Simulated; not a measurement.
# Geometry relaxation, with input and output: BHF2

System: BHF2.
Method: RKS B3LYP-D4/6-31G*.

The input holds or restrains some coordinates. It belongs to a series of runs on one base structure; here: pulled along the bonds that form and break, towards end A. Figures and captions count atoms from 1; the log counts them from 0 in places.

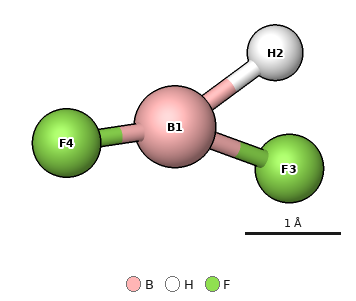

Fig. 1: The starting structure (ball-and-stick view, seen at a tilt; atoms are numbered from 1 in the order of the input).

## Input file
```yaml
crystal:
  periodic: [false, false, false]
  atoms:
    - { symbol: B, position_ang: [0.0, 0.0, 0.0] }
    - { symbol: H, position_ang: [0.7533, 0.0, 1.1682] }
    - { symbol: F, position_ang: [1.5135, 0.0, 0.1406] }
    - { symbol: F, position_ang: [-1.1431, 0.0, -0.66] }
basis:
  gaussian: { orbitals: "6-31G*" }
hamiltonian:
  xc: b3lyp
  dispersion: d4
relax:
  f_tol: 0.15
  max_steps: 25
  restrain:
    - { distance: [1, 2], at: 2.12, k: 30.0 }
    - { distance: [0, 1], at: 1.19, k: 30.0 }
    - { distance: [0, 2], at: 1.32, k: 30.0 }
```

Machine: 1 thread of AMD EPYC (Zen 3), 32 GiB of memory available, shared host.

Run as:
```bash
dft run input.yaml --threads 1 --pin off --max-ram 2048MiB --backend cpu --events-out ev --progress --plain --runs-dir out
```

## Log
```
The last accepted step is kept in [file] (removed where the run ends without a failure and the disk answers)
Engine: dft, x86_64-unknown-linux-gnu
Functional definition: B3LYP
  parameter a0 = 0.2
  parameter ax = 0.72
  parameter ac = 0.81
  exchange = (1 - a0 - ax)*slater_x + ax*b88_x + a0*exact_x
  correlation = (1 - ac)*vwn_rpa_c + ac*lyp_c
467 factors; integrals over basis functions are off by at most 6.4e-4 eV
mean field evaluation 1: about -6121.8898 eV, gradient 3.5e1 eV
mean field evaluation 2: about -6116.8851 eV, gradient 6.7e1 eV
mean field evaluation 4: about -6123.7704 eV, gradient 3.0e0 eV
mean field evaluation 8: about -6123.7829 eV, gradient 1.6e-2 eV
mean field -6123.78286857 eV, -225.0448695708 hartree, gradient 9.8e-6 eV, S^2 0.000000; 0 other end points of the search recorded, 0 dependent functions left out
the calculation of the forces begins
reference -6123.78300191 eV, -225.0448744711 hartree; 12, 12 occupied and 35, 35 virtual orbitals, 467 factors
relax step   1: F+E_penalty+E_count = -6123.83147429 eV  Δ(F+E_penalty+E_count) = +0.000e0 eV  max|allowed force component| = 6.550e0 eV/Å  E_restraint = 11.82892398 eV  max|allowed force component, restraints' pulls added| = 2.741e1 eV/Å  Δτ_max = 0.0000 Å  (25 SCF iters, accepted)
  distance H 1 - F 2 = 1.2782 Å
  distance B 0 - H 1 = 1.3900 Å
  distance B 0 - F 2 = 1.5200 Å
these checks for a lower state are left out or cut short: starts, cluster_reference, orbital_swaps, neighbouring_geometries, increment
467 factors; integrals over basis functions are off by at most 5.0e-4 eV
mean field evaluation 16: about -6125.6100 eV, gradient 1.3e1 eV
mean field -6126.41513737 eV, -225.1416036651 hartree, gradient 3.3e-5 eV, S^2 0.000000; 0 other end points of the search recorded, 0 dependent functions left out
the calculation of the forces begins
reference -6126.41526656 eV, -225.1416084128 hartree; 12, 12 occupied and 35, 35 virtual orbitals, 467 factors
relax step   2: F+E_penalty+E_count = -6126.46275520 eV  Δ(F+E_penalty+E_count) = -2.631e0 eV  max|allowed force component| = 4.092e0 eV/Å  E_restraint = 4.22988958 eV  max|allowed force component, restraints' pulls added| = 1.517e1 eV/Å  Δτ_max = 0.1971 Å  (29 SCF iters, accepted)
  distance H 1 - F 2 = 1.6352 Å
  distance B 0 - H 1 = 1.2993 Å
  distance B 0 - F 2 = 1.5071 Å
these checks for a lower state are left out or cut short: starts, cluster_reference, orbital_swaps, neighbouring_geometries, increment
467 factors; integrals over basis functions are off by at most 6.3e-4 eV
mean field -6128.43569858 eV, -225.2158579197 hartree, gradient 3.2e-5 eV, S^2 0.000000; 0 other end points of the search recorded, 0 dependent functions left out
the calculation of the forces begins
reference -6128.43582773 eV, -225.2158626662 hartree; 12, 12 occupied and 35, 35 virtual orbitals, 467 factors
relax step   3: F+E_penalty+E_count = -6128.48276477 eV  Δ(F+E_penalty+E_count) = -2.020e0 eV  max|allowed force component| = 3.413e0 eV/Å  E_restraint = 0.99775092 eV  max|allowed force component, restraints' pulls added| = 8.596e0 eV/Å  Δτ_max = 0.1991 Å  (28 SCF iters, accepted)
  distance H 1 - F 2 = 1.8652 Å
  distance B 0 - H 1 = 1.2094 Å
  distance B 0 - F 2 = 1.3551 Å
these checks for a lower state are left out or cut short: starts, cluster_reference, orbital_swaps, neighbouring_geometries, increment
467 factors; integrals over basis functions are off by at most 5.4e-4 eV
mean field evaluation 32: about -6129.1321 eV, gradient 8.1e-4 eV
mean field -6129.13178495 eV, -225.2414386223 hartree, gradient 3.0e-5 eV, S^2 0.000000; 0 other end points of the search recorded, 0 dependent functions left out
the calculation of the forces begins
reference -6129.13191553 eV, -225.2414434211 hartree; 12, 12 occupied and 35, 35 virtual orbitals, 467 factors
relax step   4: F+E_penalty+E_count = -6129.17924697 eV  Δ(F+E_penalty+E_count) = -6.965e-1 eV  max|allowed force component| = 1.670e0 eV/Å  E_restraint = 0.01608798 eV  max|allowed force component, restraints' pulls added| = 2.674e0 eV/Å  Δτ_max = 0.1529 Å  (29 SCF iters, accepted)
  distance H 1 - F 2 = 2.1154 Å
  distance B 0 - H 1 = 1.2223 Å
  distance B 0 - F 2 = 1.3169 Å
these checks for a lower state are left out or cut short: starts, cluster_reference, orbital_swaps, neighbouring_geometries, increment
467 factors; integrals over basis functions are off by at most 4.4e-4 eV
mean field -6129.22306482 eV, -225.2447930955 hartree, gradient 5.3e-5 eV, S^2 0.000000; 0 other end points of the search recorded, 0 dependent functions left out
the calculation of the forces begins
reference -6129.22319559 eV, -225.2447979012 hartree; 12, 12 occupied and 35, 35 virtual orbitals, 467 factors
relax step   5: F+E_penalty+E_count = -6129.27041751 eV  Δ(F+E_penalty+E_count) = -9.117e-2 eV  max|allowed force component| = 5.285e-1 eV/Å  E_restraint = 0.00864239 eV  max|allowed force component, restraints' pulls added| = 5.285e-1 eV/Å  Δτ_max = 0.0644 Å  (23 SCF iters, accepted)
  distance H 1 - F 2 = 2.1396 Å
  distance B 0 - H 1 = 1.1807 Å
  distance B 0 - F 2 = 1.3097 Å
these checks for a lower state are left out or cut short: starts, cluster_reference, orbital_swaps, neighbouring_geometries, increment
467 factors; integrals over basis functions are off by at most 4.6e-4 eV
mean field -6129.22545315 eV, -225.2448808649 hartree, gradient 3.8e-5 eV, S^2 0.000000; 0 other end points of the search recorded, 0 dependent functions left out
the calculation of the forces begins
reference -6129.22558347 eV, -225.2448856542 hartree; 12, 12 occupied and 35, 35 virtual orbitals, 467 factors
relax step   6: F+E_penalty+E_count = -6129.27274684 eV  Δ(F+E_penalty+E_count) = -2.329e-3 eV  max|allowed force component| = 3.549e-1 eV/Å  E_restraint = 0.00488821 eV  max|allowed force component, restraints' pulls added| = 1.481e-1 eV/Å  Δτ_max = 0.0199 Å  (23 SCF iters, accepted)
  distance H 1 - F 2 = 2.1360 Å
  distance B 0 - H 1 = 1.1826 Å
  distance B 0 - F 2 = 1.3159 Å
```

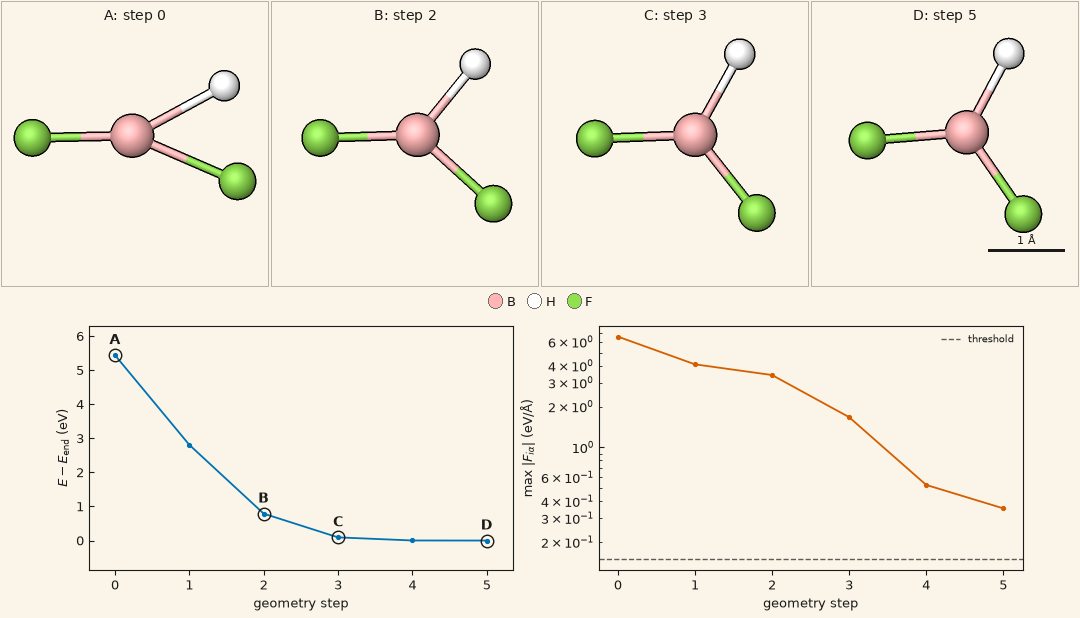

Fig. 2: Frames of the restrained relaxation (ball-and-stick view, seen on its broad side) above the curves, on which the letters mark them (the first geometry is step 0 here and step 1 in the log).

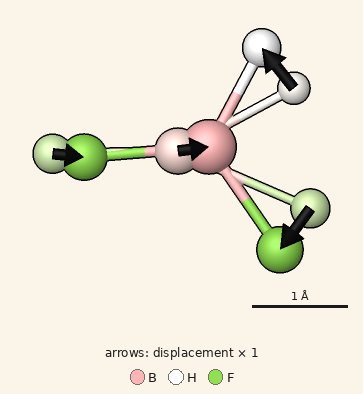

Fig. 3: Start (faint) and end (solid) with the displacements as black arrows, at true length (ball-and-stick view, seen on its broad side). The two geometries are laid on each other by the best rigid fit. The energy falls by 5.441 eV in 5 geometry steps. Largest force component: 6.5 eV/Å at the start, 0.35 eV/Å at the end. The largest moves after the best rigid fit, 0.54 Å, are those of H2 and F3. Largest moves by element: H 0.54 Å, F 0.54 Å, B 0.33 Å. Among the contacts that change: B1–H2 1.390 → 1.183 Å, B1–F3 1.520 → 1.316 Å. Among the angles that change: H2–B1–F3 51.9° → 117.4°, F3–B1–F4 155.3° → 119.8°, H2–B1–F4 152.8° → 122.8°. (Atoms are counted from 1 in the order of the input.)

```
467 factors; integrals over basis functions are off by at most 4.6e-4 eV
mean field -6129.22545315 eV, -225.2448808649 hartree, gradient 3.8e-5 eV, S^2 0.000000; 1 other end points of the search recorded, 0 dependent functions left out
the calculation of the forces begins
reference -6129.22558347 eV, -225.2448856542 hartree; 12, 12 occupied and 35, 35 virtual orbitals, 467 factors
Total energy: -6129.27287716 eV, -225.2466236653 hartree
Atom 0 at     0.265795    -0.000000     0.196502 Å, force     0.068483    -0.000000     0.101860 eV/Å
Atom 1 at     0.246152     0.000000     1.378981 Å, force    -0.278141    -0.000000     0.206228 eV/Å
Atom 2 at     1.444029     0.000000    -0.389479 Å, force     0.061564     0.000000    -0.354908 eV/Å
Atom 3 at    -0.832277     0.000000    -0.537205 Å, force     0.148094    -0.000000     0.046820 eV/Å
Dipole moment:    -0.012435    -0.000000     0.131141 e Å
```

## Trajectory as extended XYZ (Å, eV, eV/Å), 6 frames, from step=1 to step=6
```
4
Properties=species:S:1:pos:R:3:forces:R:3 step=1 energy=-6123.83147
B     0.0000    0.0000    0.0000    0.7287   0.0000   6.0606
H     0.7533    0.0000    1.1682   -5.2469   0.0000   1.7187
F     1.5135    0.0000    0.1406    2.3710   0.0000  -6.5499
F    -1.1431    0.0000   -0.6600    2.1472   0.0000  -1.2294
4
Properties=species:S:1:pos:R:3:forces:R:3 step=2 energy=-6126.46275
B     0.0555    0.0000    0.0817    3.8156   0.0000   3.1818
H     0.5890    0.0000    1.2664   -4.0924   0.0000   0.1653
F     1.5567    0.0000   -0.0517   -2.4392   0.0000  -3.9422
F    -1.0775    0.0000   -0.6476    2.7160   0.0000   0.5951
4
Properties=species:S:1:pos:R:3:forces:R:3 step=3 energy=-6128.48276
B     0.1746    0.0000    0.1080    3.2653   0.0000   3.4127
H     0.3924    0.0000    1.2976   -2.1396   0.0000   0.3903
F     1.4920    0.0000   -0.2090   -1.0734   0.0000  -2.6682
F    -0.9353    0.0000   -0.5478   -0.0523   0.0000  -1.1348
4
Properties=species:S:1:pos:R:3:forces:R:3 step=4 energy=-6129.17925
B     0.2618    0.0000    0.1562   -0.1442   0.0000   1.6700
H     0.2626    0.0000    1.3785   -0.4465   0.0000  -0.6390
F     1.4755    0.0000   -0.3546   -0.3492   0.0000  -0.9296
F    -0.8762    0.0000   -0.5313    0.9398   0.0000  -0.1014
4
Properties=species:S:1:pos:R:3:forces:R:3 step=5 energy=-6129.27042
B     0.2646    0.0000    0.2029    0.2753   0.0000   0.2625
H     0.2435    0.0000    1.3834   -0.2570   0.0000   0.2547
F     1.4282    0.0000   -0.3983    0.5102   0.0000  -0.3435
F    -0.8125    0.0000   -0.5392   -0.5285   0.0000  -0.1738
4
Properties=species:S:1:pos:R:3:forces:R:3 step=6 energy=-6129.27275
B     0.2658    0.0000    0.1965    0.0685   0.0000   0.1019
H     0.2462    0.0000    1.3790   -0.2781   0.0000   0.2062
F     1.4440    0.0000   -0.3895    0.0616   0.0000  -0.3549
F    -0.8323    0.0000   -0.5372    0.1481   0.0000   0.0468
```

## Results in brief

| quantity | value |
| --- | --- |
| outcome | converged under the restraints of the input |
| total energy | −6129.2729 eV |
| mean-field energy | −6129.2256 eV |
| largest force (length of the vector) at the end, held atoms and coordinates included | 0.360 eV/Å |
| wall time | 4.5 s |
| peak memory | 0.11 GiB |
